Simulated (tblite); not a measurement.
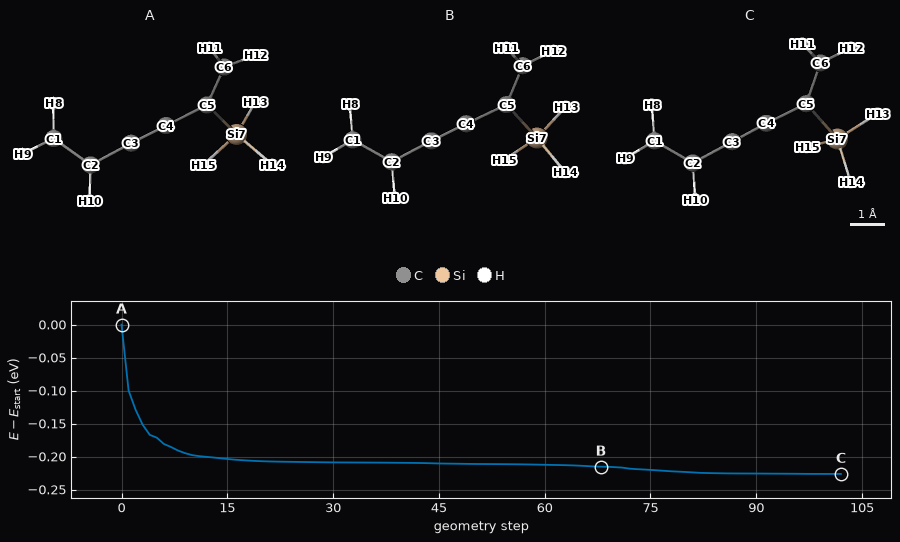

Frames of a relaxation of C$_{6}$H$_{8}$Si, marked on the history of the run. A ball-and-stick model, seen at a tilt.

Method: GFN2-xTB geometry optimisation, gas phase in tblite 0.8.0. 

Describe the path.

The energy falls by 0.226 eV in 102 geometry steps. H13 moves most after the best rigid fit: 0.94 Å. Largest moves by element: H 0.94 Å, C 0.21 Å, Si 0.14 Å. Some distances before and after: C5–Si7 1.838 → 1.896 Å, C4–C5 1.441 → 1.407 Å, C2–C3 1.434 → 1.406 Å, Si7–H14 1.487 → 1.465 Å. Bond angles that change, for instance: C1–C2–C3 116.4° → 123.7°, C3–C2–H10 122.0° → 115.3°, C5–C6–H12 115.8° → 121.3°. Among other motions, groups turn about C5–Si7 by about 40°. From step 0 to 68: H13 moves most (0.39 Å), energy −0.215 eV. From step 68 to 102: H13 moves most (0.54 Å), energy −0.011 eV.

```csv
step,"E − E(0), eV"
0,0.0000
1,-0.0998
2,-0.1292
3,-0.1518
4,-0.1670
5,-0.1713
6,-0.1809
7,-0.1854
8,-0.1908
9,-0.1948
10,-0.1978
15,-0.2037
20,-0.2071
25,-0.2081
29,-0.2087
34,-0.2090
39,-0.2094
44,-0.2102
49,-0.2111
54,-0.2115
58,-0.2120
63,-0.2131
68,-0.2154
73,-0.2190
78,-0.2224
83,-0.2249
87,-0.2256
92,-0.2259
97,-0.2262
102,-0.2263
```

Cost: the GFN2-xTB geometry optimisation behind this (15 atoms in its input) needed 0.92 s (wall time) on one thread of Arm Neoverse N1, with a peak memory of 0.18 GiB. The host was shared, so the time is rough.
